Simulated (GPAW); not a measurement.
**Work function of Cr2CS2 MXene monolayer at several levels**

Aim: the work function of both faces of Cr2CS2 MXene monolayer, and its spread over functionals and bases.

Method: GPAW, PAW setups; layer in a repeated cell with vacuum, relaxation of atoms and in-plane cell, in the first sound run; inputs show where later runs differ, in GPAW 26.7.0.

## (1) Starting point

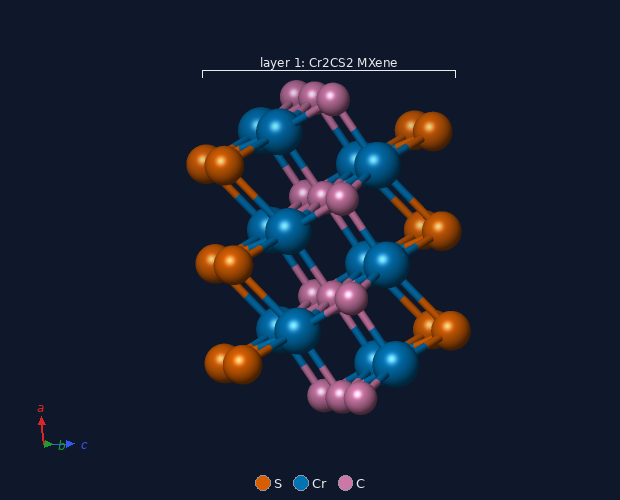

The starting structure, seen from the side, with the c axis across the page (sulfur orange, chromium blue, carbon pink). 3×2×1 cells are drawn. Some periodic images of atoms are drawn too.

The cell holds 5 atoms: 2 S, 2 Cr and 1 C. Cell: a = 2.836 Å, b = 2.836 Å, c = 23.471 Å, α = 90.0°, β = 90.0°, γ = 120.0°. Vacuum lies along c.

## (2) Relaxing the atoms

The atoms are relaxed first, since the surface dipole, and with it the work function, follows the positions of the outer layers.

The input, run.py:

```python
import json
import numpy as np
from ase import Atoms
from ase.filters import FrechetCellFilter
from ase.optimize import BFGS
from gpaw import GPAW, PW

slab = Atoms(
    ['S', 'Cr', 'C', 'Cr', 'S'],
    positions=[
        [-0.00000, 1.63735, 9.00000],
        [1.41799, 0.81868, 10.61669],
        [0.00000, 0.00000, 11.73569],
        [-0.00000, 1.63735, 12.85469],
        [1.41799, 0.81868, 14.47138]],
    cell=[[2.83598, 0.0, 0.0], [-1.41799, 2.45603, 0.0], [0.0, 0.0, 23.4714]],
    pbc=[True, True, True],
    magmoms=[0.0, 2.0, 0.0, 2.0, 0.0])

slab.calc = GPAW(mode=PW(600), xc='PBE', kpts={'size': (12, 12, 1), 'gamma': True},
                 occupations={'name': 'fermi-dirac', 'width': 0.05}, nbands='160%',
                 convergence={'density': 1e-05}, maxiter=200,
                 symmetry={'tolerance': 1e-3}, txt='slab.txt')
result = {}
# The in-plane cell is free; stress needs a cell that repeats along all three vectors
path = []
opt = BFGS(FrechetCellFilter(slab, mask=[1, 1, 0, 0, 0, 1]), maxstep=0.2)
opt.attach(lambda: path.append((slab.get_potential_energy(), slab.positions.tolist(), slab.get_forces().tolist())))
result['relaxed'] = bool(opt.run(fmax=0.02, steps=45))
result['path'] = path
result['cell'] = slab.cell.tolist()
print('in-plane lattice', slab.cell.cellpar().round(4)[[0, 1, 5]])
energy = slab.get_potential_energy()
fermi = slab.calc.get_fermi_level()
v = slab.calc.get_electrostatic_potential().mean((0, 1)) - fermi
n = slab.calc.get_pseudo_density().mean((0, 1))
L = slab.cell[2, 2]
z = np.arange(len(v)) * L / len(v)
low, high = slab.positions[:, 2].min(), slab.positions[:, 2].max()
below, above = np.interp([low - 6.8, high + 6.8], z, v)
slopes = [np.interp(x, z, np.gradient(v, z)) for x in (low - 6.8, high + 6.8)]
eps = np.array([[slab.calc.get_eigenvalues(k, s) for k in range(len(slab.calc.get_ibz_k_points()))]
                for s in range(slab.calc.get_number_of_spins())]) - fermi
top, bottom = eps[eps < 0].max(), eps[eps > 0].min()
dipole = slab.get_dipole_moment()[2]
print(f'energy {energy:.4f} eV, Fermi level {fermi:.4f} eV, dipole {dipole:.5f} e A')
print(f'potential 6.8 A off the faces, from the Fermi level: lower {below:.4f} eV, upper {above:.4f} eV')
print(f'slope of the potential there: lower {slopes[0]:.5f}, upper {slopes[1]:.5f} eV/A')
print(f'nearest levels on the mesh: {top:.4f} and {bottom:.4f} eV')
print('magnetic moment', round(slab.get_magnetic_moment(), 3))
result.update(energy=energy, fermi=fermi, dipole=dipole, below=below, above=above, slopes=slopes, edges=[top, bottom],
              z=z.tolist(), v=v.tolist(), n=n.tolist(), positions=slab.positions.tolist(),
              forces=slab.get_forces(apply_constraint=False).tolist(), moments=slab.get_magnetic_moments().tolist())
json.dump(result, open('result.json', 'w'))
```

On the command line:

```sh
> OMP_NUM_THREADS=1 OPENBLAS_NUM_THREADS=1 python run.py
```

What it wrote:

```text
Step          Energy          fmax
BFGS:    0      -36.993288        1.553185
BFGS:    1      -37.061447        1.399132
BFGS:    2      -37.370882        0.709300
BFGS:    3      -37.395845        0.723838
BFGS:    4      -37.440899        0.570909
BFGS:    5      -37.481095        0.620402
BFGS:    6      -37.521788        0.688323
BFGS:    7      -37.543039        0.465238
BFGS:    8      -37.551489        0.144501
BFGS:    9      -37.553283        0.036505
BFGS:   10      -37.553556        0.004925
in-plane lattice [  3.0553   3.0553 120.    ]
energy -37.5440 eV, Fermi level -0.6134 eV, dipole 0.00000 e A
potential 6.8 A off the faces, from the Fermi level: lower 5.4532 eV, upper 5.4544 eV
slope of the potential there: lower -0.00028, upper -0.00023 eV/A
nearest levels on the mesh: -0.0859 and 0.0123 eV
magnetic moment 2.166
```

Elapsed: 33 min, on 1 thread of Intel Xeon Platinum 8259CL at 2.50GHz (Skylake/Cascade Lake), shared host; peak memory 0.57 GiB.

Numbers from this step:

```yaml
dipole_along_the_normal: 4.46e-6 e·Å
levels_nearest_the_fermi_level_on_the_mesh: -0.08586, 0.01233 eV from the Fermi level
site_moments: -0.06787, 1.187, -0.06747, 1.187, -0.06787 μB
sum_of_the_site_moments: 2.172 μB
```

The electrostatic potential energy of an electron (without an applied field's), less the Fermi level, planar mean oscillates, so the rows of the table below give means over windows of 1.39 Å about each position, cut where the curve ends. Its maxima inside the range that stand out by 2 % of the span (Å: eV): 9.9: -4.94, 11.3: -8.99, 12.2: -8.99, 13.6: -4.93. Its minima: 9.1: -20.8, 10.7: -16.1, 11.7: -13.2, 12.8: -16.1, 14.3: -20.8.

The electrostatic potential energy of an electron (without an applied field's), less the Fermi level, planar mean by z; means over each step:

```tsv
z (Å)	electrostatic potential energy of an electron (without an applied field's), less the Fermi level, planar mean (eV)
0.69	5.45
2.08	5.45
3.48	5.45
4.87	5.45
6.26	5.44
7.65	4.50
9.04	-11.2
10.43	-10.7
11.82	-10.7
13.21	-10.3
14.60	-10.0
15.99	4.88
17.38	5.45
18.77	5.45
20.16	5.45
21.55	5.45
22.94	5.45
```

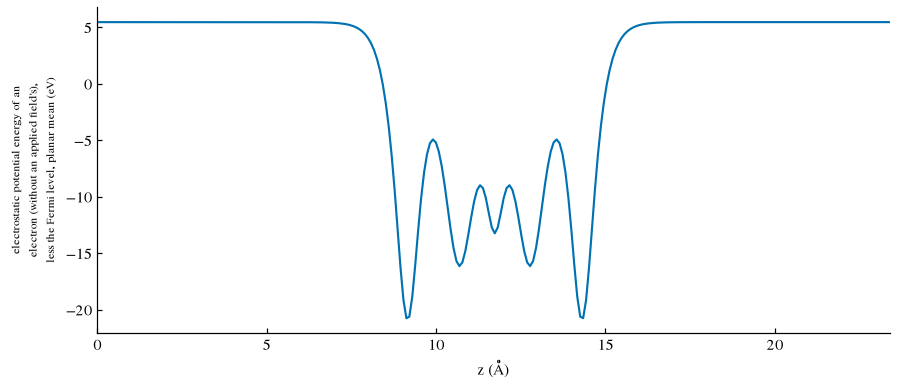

Electrostatic potential energy of an electron (without an applied field's), less the Fermi level, planar mean against z.

The pseudo valence density, planar mean oscillates, so the rows of the table below give means over windows of 1.13 Å about each position, cut where the curve ends. Its maxima inside the range that stand out by 2 % of the span (Å: e/Å³): 8.9: 0.445, 9.6: 0.519, 10.8: 0.617, 11.6: 0.600, 12.7: 0.617, 13.9: 0.519, 14.6: 0.445. Its minima: 9.0: 0.414, 10.1: 0.423, 11.1: 0.553, 12.3: 0.553, 13.4: 0.423, 14.4: 0.414.

Table of pseudo valence density, planar mean by z; means over each step:

```tsv
z (Å)	pseudo valence density, planar mean (e/Å³)
5.08	1.5e-5
6.21	4.6e-4
7.34	0.0173
8.47	0.274
9.60	0.463
10.73	0.550
11.86	0.585
12.99	0.520
14.12	0.462
15.25	0.186
16.38	0.00728
17.52	2.2e-4
18.64	6.7e-6
```

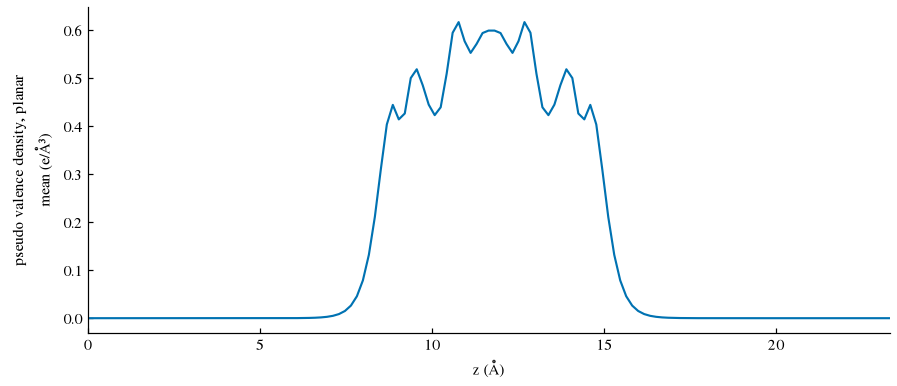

Pseudo valence density, planar mean, plotted against z.

Site moment by atom:

```tsv
atom	site moment (μB)
S1	-0.07
Cr2	1.19
C3	-0.07
Cr4	1.19
S5	-0.07
```

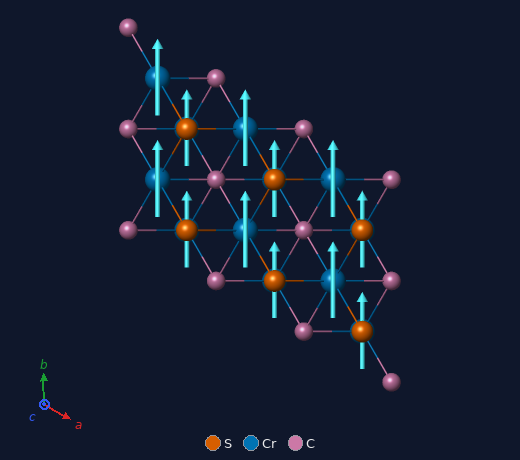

Site moment as arrows, the longest 1.19 μB. Up and down stand for the sign. Arrows give size and sign along the axis of quantisation, drawn up and down the page. 3×2×1 cells are drawn. Some periodic images of atoms are drawn too.

The relaxation lowered the energy of the cell by 0.564 eV (energies extrapolated to zero smearing; the optimiser's log prints free energies). The largest force left on a free atom is 0.0023 eV/Å.

## (3) Plane waves, PBE

The work function is the vacuum plateau of the electrostatic potential less the Fermi level; a dipole layer lets the two faces have plateaus of their own.

This step: GPAW, PAW setups; slab in vacuum (GPAW 26.7.0).

The cell differs from the one that the last finished run ended in (c 23.471 → 23.153 Å).

run.py, as its differences from that of step 2:

```diff
@@ -3,4 +3,2 @@
 from ase import Atoms
-from ase.filters import FrechetCellFilter
-from ase.optimize import BFGS
 from gpaw import GPAW, PW
@@ -10,24 +8,17 @@
     positions=[
-        [-0.00000, 1.63735, 9.00000],
-        [1.41799, 0.81868, 10.61669],
-        [0.00000, 0.00000, 11.73569],
-        [-0.00000, 1.63735, 12.85469],
-        [1.41799, 0.81868, 14.47138]],
-    cell=[[2.83598, 0.0, 0.0], [-1.41799, 2.45603, 0.0], [0.0, 0.0, 23.4714]],
-    pbc=[True, True, True],
+        [-0.00000, 1.76398, 9.00000],
+        [1.52766, 0.88200, 10.52969],
+        [0.00000, 0.00000, 11.57658],
+        [-0.00000, 1.76398, 12.62346],
+        [1.52766, 0.88200, 14.15315]],
+    cell=[[3.05532, -0.0, 0.0], [-1.52766, 2.64598, 0.0], [0.0, 0.0, 23.1532]],
+    pbc=[True, True, False],
     magmoms=[0.0, 2.0, 0.0, 2.0, 0.0])
 
-slab.calc = GPAW(mode=PW(600), xc='PBE', kpts={'size': (12, 12, 1), 'gamma': True},
+slab.calc = GPAW(mode=PW(500), xc='PBE', kpts={'size': (12, 12, 1), 'gamma': True},
                  occupations={'name': 'fermi-dirac', 'width': 0.05}, nbands='160%',
                  convergence={'density': 1e-05}, maxiter=200,
+                 poissonsolver={'dipolelayer': 'xy'},
                  symmetry={'tolerance': 1e-3}, txt='slab.txt')
 result = {}
-# The in-plane cell is free; stress needs a cell that repeats along all three vectors
-path = []
-opt = BFGS(FrechetCellFilter(slab, mask=[1, 1, 0, 0, 0, 1]), maxstep=0.2)
-opt.attach(lambda: path.append((slab.get_potential_energy(), slab.positions.tolist(), slab.get_forces().tolist())))
-result['relaxed'] = bool(opt.run(fmax=0.02, steps=45))
-result['path'] = path
-result['cell'] = slab.cell.tolist()
-print('in-plane lattice', slab.cell.cellpar().round(4)[[0, 1, 5]])
 energy = slab.get_potential_energy()
```

What it wrote:

```text
energy -37.5227 eV, Fermi level -0.5468 eV, dipole -0.00034 e A
potential 6.8 A off the faces, from the Fermi level: lower 5.4469 eV, upper 5.4614 eV
slope of the potential there: lower 0.00001, upper -0.00001 eV/A
nearest levels on the mesh: -0.0856 and 0.0124 eV
magnetic moment 2.166
```

Wall time 1.8 min (1 thread); peak memory 0.31 GiB.

Numbers from this step:

| Item | Value |
| --- | --- |
| dipole along the normal | -3.41e-4 e·Å |
| levels nearest the Fermi level on the mesh | -0.08557, 0.01243 eV from the Fermi level |
| upper work function | 5.461 eV |
| lower work function | 5.447 eV |
| site moments | -0.06784, 1.187, -0.06748, 1.187, -0.06784 μB |
| sum of the site moments | 2.170 μB |

The electrostatic potential energy of an electron (without an applied field's), less the Fermi level, planar mean oscillates, so the rows of the table below give means over windows of 1.45 Å about each position, cut where the curve ends. Its maxima inside the range that stand out by 2 % of the span (Å: eV): 9.7: -4.94, 11.2: -9.05, 12.0: -9.05, 13.4: -4.94. Its minima: 9.0: -20.8, 10.5: -16.1, 11.6: -13.2, 12.6: -16.1, 14.2: -20.8.

The electrostatic potential energy of an electron (without an applied field's), less the Fermi level, planar mean by z; means over each step:

```tsv
z (Å)	electrostatic potential energy of an electron (without an applied field's), less the Fermi level, planar mean (eV)
0.72	5.45
2.17	5.45
3.62	5.45
5.07	5.45
6.52	5.40
7.97	1.05
9.42	-11.7
10.87	-12.4
12.32	-12.3
13.77	-11.8
15.22	1.60
16.67	5.42
18.12	5.46
19.57	5.46
21.02	5.46
22.47	5.46
```

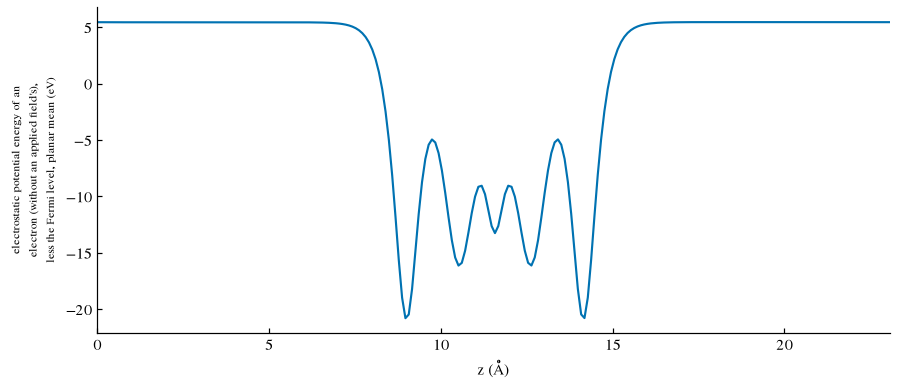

Electrostatic potential energy of an electron (without an applied field's), less the Fermi level, planar mean against z.

The pseudo valence density, planar mean oscillates, so the rows of the table below give means over windows of 1.06 Å about each position, cut where the curve ends. Its maxima inside the range that stand out by 2 % of the span (Å: e/Å³): 8.7: 0.444, 9.5: 0.512, 10.6: 0.618, 11.6: 0.600, 12.5: 0.618, 13.7: 0.512, 14.5: 0.444. Its minima: 8.9: 0.416, 10.0: 0.427, 11.0: 0.554, 12.2: 0.554, 13.1: 0.427, 14.3: 0.416.

The pseudo valence density, planar mean by z; means over each step:

```tsv
z (Å)	pseudo valence density, planar mean (e/Å³)
4.77	9.1e-6
5.83	2.2e-4
6.89	0.00645
7.95	0.145
9.01	0.452
10.07	0.493
11.13	0.584
12.19	0.585
13.25	0.477
14.31	0.425
15.37	0.0963
16.43	0.00377
17.49	1.3e-4
18.55	5.5e-6
```

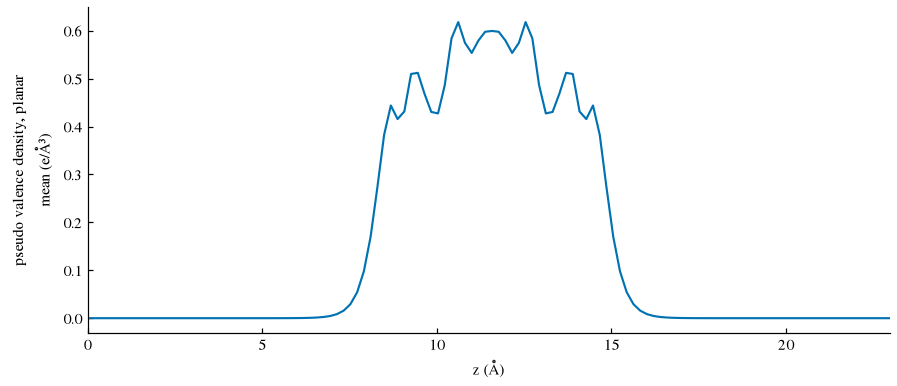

Pseudo valence density, planar mean, plotted against z.

The potential is flat to 6.3e-6 eV/Å where it is read, so the vacuum is wide enough.

## (4) OptPBE vdW: xc = "optPBE-vdW"

The same geometry under optPBE-vdW, to see how far the functional moves the levels against the vacuum (the van der Waals functionals take revPBE setups).

run.py, as its differences from that of step 3:

```diff
@@ -17,3 +17,3 @@
 
-slab.calc = GPAW(mode=PW(500), xc='PBE', kpts={'size': (12, 12, 1), 'gamma': True},
+slab.calc = GPAW(mode=PW(500), xc='optPBE-vdW', kpts={'size': (12, 12, 1), 'gamma': True},
                  occupations={'name': 'fermi-dirac', 'width': 0.05}, nbands='160%',
```

What it wrote:

```text
energy -66.8080 eV, Fermi level -0.7404 eV, dipole -0.00034 e A
potential 6.8 A off the faces, from the Fermi level: lower 5.7021 eV, upper 5.7166 eV
slope of the potential there: lower 0.00001, upper -0.00001 eV/A
nearest levels on the mesh: -0.0804 and 0.0177 eV
magnetic moment 2.148
```

It took 2.2 min on 1 thread; peak memory 0.48 GiB.

This step gave:

```
dipole along the normal                    : -3.40e-4 e·Å
levels nearest the Fermi level on the mesh : -0.08045, 0.01768 eV from the Fermi level
upper work function                        : 5.717 eV
lower work function                        : 5.702 eV
site moments                               : -0.06542, 1.173, -0.06649, 1.173, -0.06542 μB
sum of the site moments                    : 2.148 μB
```

The electrostatic potential energy of an electron (without an applied field's), less the Fermi level, planar mean oscillates, so the rows of the table below give means over windows of 1.45 Å about each position, cut where the curve ends. Its maxima inside the range that stand out by 2 % of the span (Å: eV): 9.7: -4.91, 11.2: -8.98, 12.0: -8.98, 13.4: -4.90. Its minima: 9.0: -20.7, 10.5: -16.0, 11.6: -13.2, 12.6: -16.0, 14.2: -20.7.

Table of electrostatic potential energy of an electron (without an applied field's), less the Fermi level, planar mean by z; means over each step:

```tsv
z (Å)	electrostatic potential energy of an electron (without an applied field's), less the Fermi level, planar mean (eV)
0.72	5.70
2.17	5.70
3.62	5.70
5.07	5.70
6.52	5.64
7.97	1.20
9.42	-11.6
10.87	-12.3
12.32	-12.2
13.77	-11.7
15.22	1.76
16.67	5.66
18.12	5.72
19.57	5.72
21.02	5.72
22.47	5.72
```

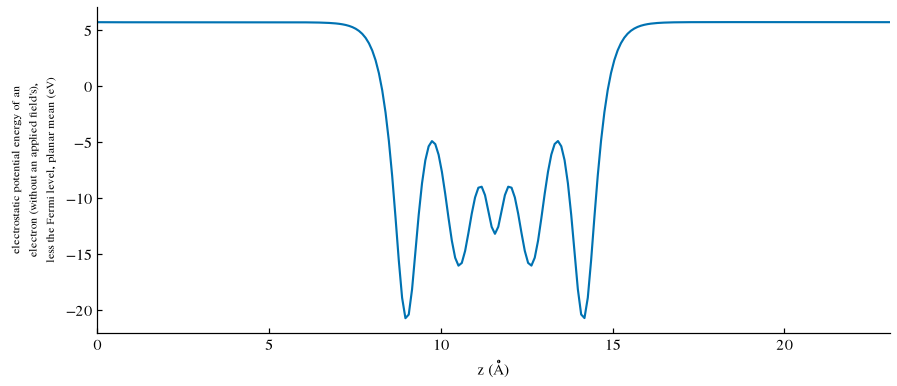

Electrostatic potential energy of an electron (without an applied field's), less the Fermi level, planar mean against z.

The pseudo valence density, planar mean oscillates, so the rows of the table below give means over windows of 1.06 Å about each position, cut where the curve ends. Its maxima inside the range that stand out by 2 % of the span (Å: e/Å³): 8.7: 0.444, 9.5: 0.513, 10.6: 0.621, 11.6: 0.599, 12.5: 0.621, 13.7: 0.513, 14.5: 0.444. Its minima: 8.9: 0.415, 10.0: 0.425, 11.0: 0.553, 12.2: 0.553, 13.1: 0.425, 14.3: 0.415.

Table of pseudo valence density, planar mean by z; means over each step:

```tsv
z (Å)	pseudo valence density, planar mean (e/Å³)
4.77	1.3e-5
5.83	2.8e-4
6.89	0.00681
7.95	0.145
9.01	0.452
10.07	0.492
11.13	0.584
12.19	0.585
13.25	0.476
14.31	0.424
15.37	0.0965
16.43	0.00407
17.49	1.7e-4
18.55	7.8e-6
```

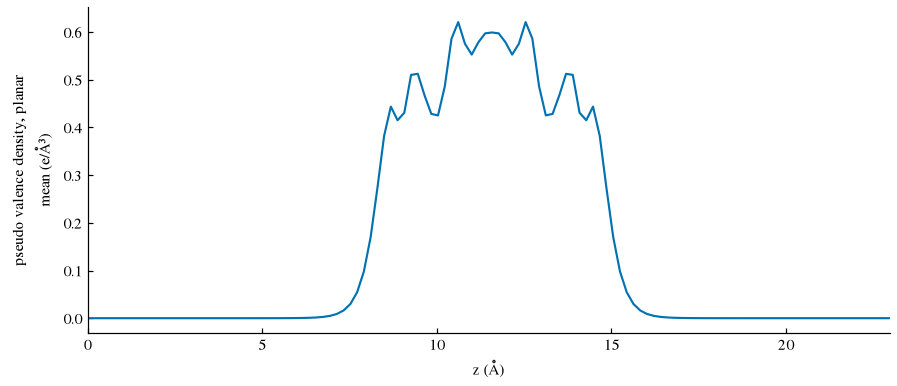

Pseudo valence density, planar mean against z.

Force by atom:

```tsv
atom	x (eV/Å)	y (eV/Å)	z (eV/Å)	size
S1	0.000	0.000	-0.336	0.336
Cr2	0.000	0.000	-0.057	0.057
C3	0.000	0.000	0.000	0.000
Cr4	0.000	0.000	0.057	0.057
S5	0.000	0.000	0.336	0.336
```

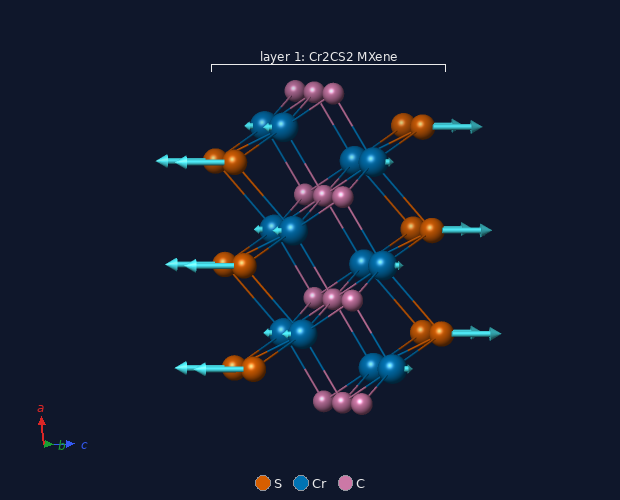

Force as arrows, the longest 0.336 eV/Å. 3×2×1 cells are drawn. Some periodic images of atoms are drawn too.

The upper face's work function is 5.717 eV, against 5.461 eV in the first plane-wave PBE run at this geometry.

[end of part 1 of 2]

[Logs are printed without paths, hosts, clocks, repeated set-up lines and the standing remarks that a program may print on its own settings, such as how far it seeks lower states.]

[Hosts, paths, dates, database ids (printed as entryN), source tags and the programs' standing remarks are cut or masked in the printed files.]
